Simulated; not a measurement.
SiH2O: single-point calculation

- system: SiH2O
- method: RPBE/def2-SVPD, RKS, dispersion D3(BJ)-ATM

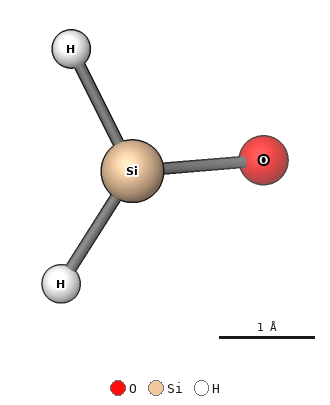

The structure (ball-and-stick view, seen at an oblique angle).

The input
```yaml
crystal:
  periodic: [false, false, false]
  atoms:
    - {symbol: O, position_ang: [0.735900, 0.158360, -0.882410]}
    - {symbol: Si, position_ang: [-0.908590, 0.372570, -0.694110]}
    - {symbol: H, position_ang: [-1.243570, 1.776160, -0.722950]}
    - {symbol: H, position_ang: [-1.646520, -0.589240, -1.477000]}
basis:
  gaussian: {orbitals: def2-SVPD}
hamiltonian: {xc: {name: RPBE}, dispersion: d3bjatm}
```

Hardware: 1 thread of Intel Xeon @ 2.50GHz (Skylake/Cascade Lake), 189 GiB of memory available, shared host.

Command:
```bash
dft run input.yaml --threads 1 --pin off --max-ram 2610MiB --events-out events.jsonl --progress --plain --runs-dir runs
```

Output
```
Functional definition: RPBE
  name "RPBE"
  parameter kappa = 0.804
  parameter beta = 0.06672455060314922
  exchange = rpbe_x(kappa = kappa, mu = beta*pi^2/3)
  correlation = pbe_c(beta = beta)
541 factors; their error is unknown
mean field evaluation 1: about -9939.7862 eV, gradient 7.2e1 eV
mean field evaluation 2: about -9728.9787 eV, gradient 1.9e2 eV
mean field evaluation 4: about -9949.5929 eV, gradient 2.3e1 eV
mean field evaluation 8: about -9951.1673 eV, gradient 1.1e-1 eV
mean field evaluation 16: about -9951.1538 eV, gradient 6.8e-5 eV
mean field -9951.15383629 eV, -365.6981583492 hartree, gradient 6.8e-5 eV, S^2 0.000000; 0 other end points of the search recorded, 0 dependent functions left out
reference -9951.15387018 eV, -365.6981595946 hartree; 12, 12 occupied and 51, 51 virtual orbitals, 541 factors
Total energy: -9951.50257607 eV, -365.7109742998 hartree
```

Results in brief

```csv
quantity,value
outcome,converged
total energy,−365.710974 hartree
SCF energy,−365.698160 hartree
dispersion energy,−0.012815 hartree
basis functions,63
SCF solution under orbital rotations,stable
wall time,1.4 s
peak memory,0.093 GiB
```
